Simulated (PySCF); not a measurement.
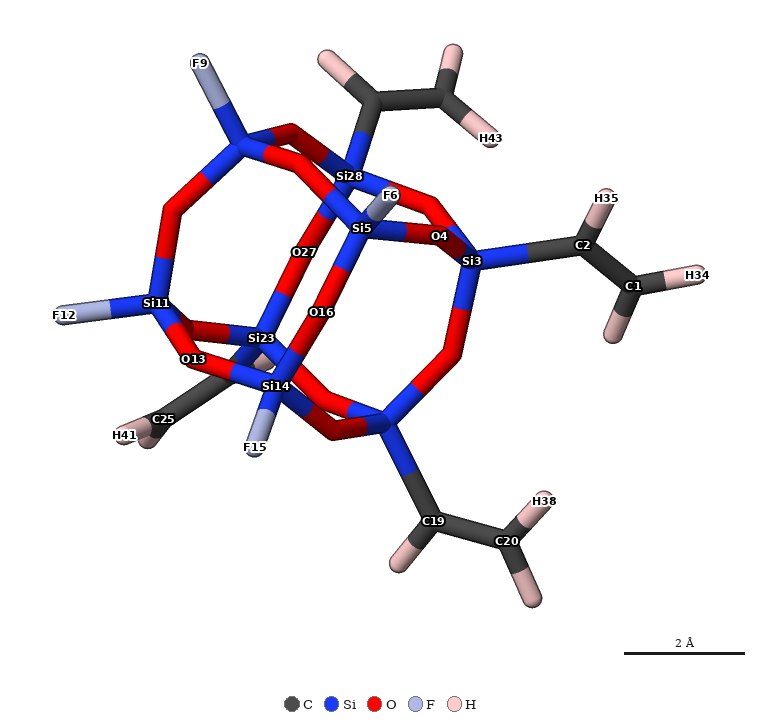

The input geometry (stick view, seen at a tilt; atoms are numbered from 1 in the order of the input). Bond lengths as drawn: C–C 1.33 Å, C–H 1.08 Å, C–Si 1.87 Å, F–Si 1.59 Å and O–Si 1.60 to 1.63 Å.

# NMR shielding calculation of C8H12F4O12Si8

The run: NMR shielding calculation of C8H12F4O12Si8. Method and program: GIAO KT3/pcSseg-1 NMR shielding, non-relativistic, gas phase (PySCF 2.14.0).

The geometry comes from this level: GFN2-xTB. Figures and captions count atoms from 1; the log counts them from 0 in places.

**Input**
```
{"job": {"kind": "nmr", "xc": "KT3", "basis": "pcSseg-1", "pop": false}, "charge": 0, "multiplicity": 1}
C      2.965991     3.257771    -1.442219
C      2.338675     3.202564    -0.275797
Si     1.282260     1.765025     0.297716
O      1.347398     1.713126     1.925337
Si     0.823839     0.930289     3.214361
F      1.466978     1.649435     4.473855
O     -0.766804     1.039238     3.399444
Si    -2.161144     0.638624     2.712057
F     -3.299829     1.190932     3.668820
O     -2.365222    -0.952383     2.645419
Si    -1.754502    -2.283189     1.988023
F     -2.657058    -3.483205     2.500595
O     -0.268569    -2.584684     2.514863
Si     1.223770    -1.992984     2.487100
F      2.115142    -3.021845     3.301470
O      1.328730    -0.592656     3.265015
O      1.829478    -1.916930     1.012108
Si     1.689056    -1.227512    -0.460319
C      3.025467    -1.901675    -1.587910
C      4.210970    -1.341275    -1.780105
O      1.845272     0.378255    -0.319507
O      0.244401    -1.607393    -1.086657
Si    -1.370729    -1.529420    -0.967849
C     -2.146252    -2.358504    -2.457712
C     -2.542072    -3.621831    -2.515516
O     -1.848856    -2.284811     0.394585
O     -1.845051     0.019045    -0.937125
Si    -1.781675     1.470434    -0.219004
C     -2.865827     2.682718    -1.148881
C     -2.443396     3.507054    -2.096627
O     -2.370130     1.344273     1.296229
O     -0.250744     1.995819    -0.175582
H      2.914901     2.441847    -2.143134
H      3.554306     4.111799    -1.739694
H      2.426676     4.046289     0.396451
H      2.798545    -2.819593    -2.115276
H      4.949302    -1.771966    -2.438677
H      4.485479    -0.426415    -1.282730
H     -2.264199    -1.741543    -3.339530
H     -2.972809    -4.045993    -3.409174
H     -2.454019    -4.277088    -1.666023
H     -3.916247     2.694306    -0.887209
H     -1.407707     3.538749    -2.389666
H     -3.110494     4.181691    -2.610310
```

The first line tells a small driver script what to run in PySCF; the rest is the geometry in Å.

Hardware: 2 CPU threads, shared host.

Launched with:
```bash
OMP_NUM_THREADS=2 python <driver script> task.json out
```

**The program's output**
```
start: PBE on a coarse grid of 43833 points
cycle   1  E = -3926.4673212821  dE =  6.763e+00  |g| = 2.973e+00  |ddm| = 7.773e+00
cycle   2  E = -3923.4428734262  dE =  3.024e+00  |g| = 5.052e+00  |ddm| = 5.271e+00
cycle   3  E = -3927.9353933572  dE = -4.493e+00  |g| = 3.214e-01  |ddm| = 3.740e+00
cycle   4  E = -3927.9487048455  dE = -1.331e-02  |g| = 2.161e-01  |ddm| = 4.432e-01
cycle   5  E = -3927.9584726794  dE = -9.768e-03  |g| = 6.734e-02  |ddm| = 1.889e-01
cycle   6  E = -3927.9593752193  dE = -9.025e-04  |g| = 2.198e-02  |ddm| = 5.951e-02
cycle   7  E = -3927.9594904973  dE = -1.153e-04  |g| = 8.635e-03  |ddm| = 2.115e-02
final grid: 386319 points
cycle   8  E = -3971.1340131831  dE = -7.661e-02  |g| = 5.682e-01  |ddm| = 9.099e-01
cycle   9  E = -3971.0781994171  dE =  5.581e-02  |g| = 7.720e-01  |ddm| = 7.897e-01
cycle  10  E = -3971.1701430358  dE = -9.194e-02  |g| = 1.380e-01  |ddm| = 5.579e-01
cycle  11  E = -3971.1725589662  dE = -2.416e-03  |g| = 3.915e-02  |ddm| = 1.085e-01
cycle  12  E = -3971.1728677517  dE = -3.088e-04  |g| = 5.716e-03  |ddm| = 2.826e-02
cycle  13  E = -3971.1728730571  dE = -5.305e-06  |g| = 3.024e-03  |ddm| = 6.530e-03
cycle  14  E = -3971.1728740954  dE = -1.038e-06  |g| = 8.035e-04  |ddm| = 3.017e-03
cycle  15  E = -3971.1728727779  dE =  1.317e-06  |g| = 1.222e-04  |ddm| = 7.604e-04
cycle  16  E = -3971.1728733981  dE = -6.203e-07  |g| = 7.404e-05  |ddm| = 1.501e-04
converged SCF energy = -3971.1728733981

GIAO shielding tensors (ppm)
atom      isotropic    diamagn.    paramagn.     s11        s22        s33       span
  0 C       52.478     256.897    -204.419    -62.147     53.898    165.683    227.830
  1 C       58.886     268.525    -209.639    -42.603     54.454    164.805    207.408
  2 Si     449.054     901.351    -452.297    429.680    445.593    471.890     42.209
  3 O      228.641     416.152    -187.511    200.213    209.040    276.671     76.458
  4 Si     472.076     892.539    -420.462    464.195    471.558    480.475     16.279
  5 F      336.072     465.158    -129.085    294.989    296.817    416.411    121.422
  6 O      241.135     411.486    -170.351    207.225    230.400    285.779     78.554
  7 Si     472.126     892.141    -420.015    464.024    471.663    480.692     16.668
  8 F      336.061     464.598    -128.537    295.100    296.724    416.358    121.259
  9 O      241.217     411.318    -170.101    207.500    230.556    285.596     78.096
 10 Si     471.738     892.628    -420.889    463.627    471.418    480.170     16.543
 11 F      336.536     465.157    -128.621    295.510    297.186    416.912    121.401
 12 O      240.944     411.576    -170.633    206.963    230.657    285.211     78.249
 13 Si     472.347     892.875    -420.528    464.222    471.700    481.120     16.898
 14 F      335.616     465.429    -129.813    294.588    296.475    415.783    121.195
 15 O      241.182     411.748    -170.567    207.182    230.464    285.899     78.717
 16 O      227.198     415.985    -188.787    198.161    206.357    277.076     78.915
 17 Si     449.614     901.290    -451.676    426.685    449.215    472.941     46.256
 18 C       59.484     269.187    -209.703    -41.524     55.908    164.068    205.592
 19 C       52.118     254.547    -202.429    -62.465     53.243    165.575    228.041
 20 O      226.063     423.546    -197.483    194.783    209.753    273.653     78.870
 21 O      214.476     422.436    -207.960    185.873    193.985    263.571     77.698
 22 Si     449.936     900.951    -451.015    430.175    446.002    473.631     43.456
 23 C       60.045     268.980    -208.935    -41.104     57.064    164.175    205.279
 24 C       52.200     252.187    -199.987    -62.320     53.212    165.708    228.028
 25 O      234.462     416.675    -182.213    205.404    215.930    282.050     76.646
 26 O      214.677     421.703    -207.027    183.540    196.681    263.810     80.271
 27 Si     449.600     900.537    -450.937    428.627    446.968    473.205     44.578
 28 C       59.556     267.786    -208.230    -41.634     55.509    164.794    206.428
 29 C       52.545     255.957    -203.412    -61.829     53.777    165.688    227.517
 30 O      228.590     415.604    -187.014    200.327    208.355    277.088     76.761
 31 O      220.081     422.422    -202.341    189.486    201.629    269.129     79.643
 32 H       25.767      39.950     -14.183     21.709     24.490     31.103      9.395
 33 H       25.465      27.767      -2.302     22.667     24.535     29.193      6.526
 34 H       25.824      31.060      -5.235     23.930     24.225     29.318      5.388
 35 H       25.916      33.489      -7.573     24.069     24.136     29.544      5.474
 36 H       25.477      27.337      -1.860     22.633     24.451     29.347      6.714
 37 H       25.742      36.654     -10.912     21.749     24.285     31.192      9.443
 38 H       25.971      35.711      -9.739     23.895     24.352     29.667      5.773
 39 H       25.491      26.902      -1.411     22.500     24.466     29.506      7.006
 40 H       25.701      33.662      -7.961     21.723     23.894     31.485      9.762
 41 H       25.887      30.437      -4.550     24.021     24.214     29.425      5.403
 42 H       25.825      39.003     -13.177     22.262     24.047     31.168      8.906
 43 H       25.524      27.239      -1.716     22.825     24.472     29.274      6.448
```

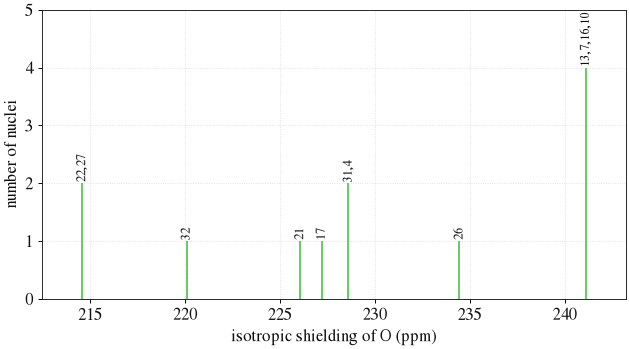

Isotropic shieldings of the oxygen nuclei in this fixed geometry, labelled by atom number; shielding grows to the right, so chemical shift grows to the left. The least shielded is O22 (214.5 ppm), the most shielded O10 (241.2 ppm).

**Key numbers**

```csv
quantity,value
outcome,converged
total energy,−3971.172873 hartree
HOMO,−7.26 eV
LUMO,−1.87 eV
dipole moment,6.93 D
"isotropic shielding, C",52.1 to 60.0 ppm
"isotropic shielding, Si",449.1 to 472.3 ppm
"isotropic shielding, O",214.5 to 241.2 ppm
"isotropic shielding, F",335.6 to 336.5 ppm
"isotropic shielding, H",25.5 to 26.0 ppm
wall time,51 s (CPU time 95 s)
peak memory,1.3 GiB
```

Hardware used: 2 threads of Arm Neoverse V2. The machine was shared with other jobs.
